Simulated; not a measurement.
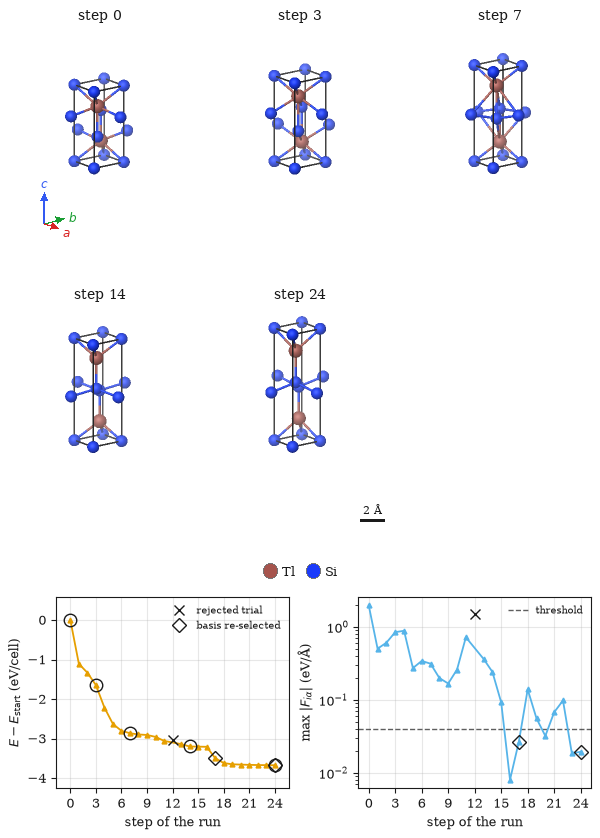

Frames of a relaxation of solid Tl$_{2}$Si$_{3}$ (built on the A-type sesquioxide_164 type) (coarse preliminary run), marked on the history of the run. A ball-and-stick model of the cell of the calculation, seen slightly off an axis.

Case: A-type sesquioxide type (P-3m1, No. 164).

All numbers below come from DFT PBE, scalar-relativistic, plane waves, PAW. (plane-wave cutoff 420 eV; k-point mesh 6 × 6 × 4; occupations gaussian; smearing width 0.1 eV; no spin polarisation; cell and atoms relaxed; force threshold 0.04 eV/Å; at most 70 steps)

**Describe the path.**

The energy falls by 3.675 eV per cell of the calculation in 21 accepted moves (24 points after the start). The largest force component goes from 2 to 0.02 eV/Å. The pressure goes from 16.55 to 0.03 GPa. The line search rejected the trial step at point 12 of the run, counted from 0. At 2 points the geometry stayed and the basis and grid were re-selected for the new cell (energy shift of 0.286 eV per cell of the calculation at most each time). The largest moves relative to the cell, 1.76 Å, are those of Si atoms. By element the largest moves are Si 1.76 Å, Tl 0.62 Å. Cell: a = b 4.210 → 3.893 Å (−7.5 %), c 6.551 → 9.613 Å (+46.8 %). Volume +25.5 %. Among the contacts that change: Si–Tl 2.535 → 4.104 Å, Si–Si 3.085 → 2.364 Å, Si–Tl 2.620 → 2.702 Å, Si–Tl 2.913 → 2.842 Å. New near contacts form: Si–Si (3.09 → 2.36 Å). Near contacts open: Si–Tl (2.54 → 4.10 Å). Among the angles between lasting bonds that change: Tl–Si–Tl 92.6° → 86.5°, Si–Tl–Si 92.6° → 86.5°, Tl–Si–Tl 87.4° → 93.5°. The space group stays P-3m1 (No. 164). Energy changes below include the shifts from bases selected anew. From step 0 to 3: Tl atoms move most (0.28 Å), volume +19.8 %, energy −1.647 eV per cell of the calculation. From step 3 to 7: Si atoms move most (0.71 Å), volume −3.2 %, energy −1.218 eV per cell of the calculation. From step 7 to 14: Si atoms move most (0.51 Å), volume +5.0 %, energy −0.336 eV per cell of the calculation. From step 14 to 24: Tl atoms move most (0.11 Å), volume +3.0 %, energy −0.474 eV per cell of the calculation.

Time and hardware: the PBE cell relaxation behind this (5 atoms in its input) took 93 s (wall time) on one thread of Arm Neoverse V2, with a peak memory of 0.39 GiB. Launch command: `dft run input.yaml --threads 1 --pin off --max-ram 2560MiB --backend cpu --events-out ev --progress --plain --runs-dir out`. The host was shared, so the time is rough. The program was a development build.
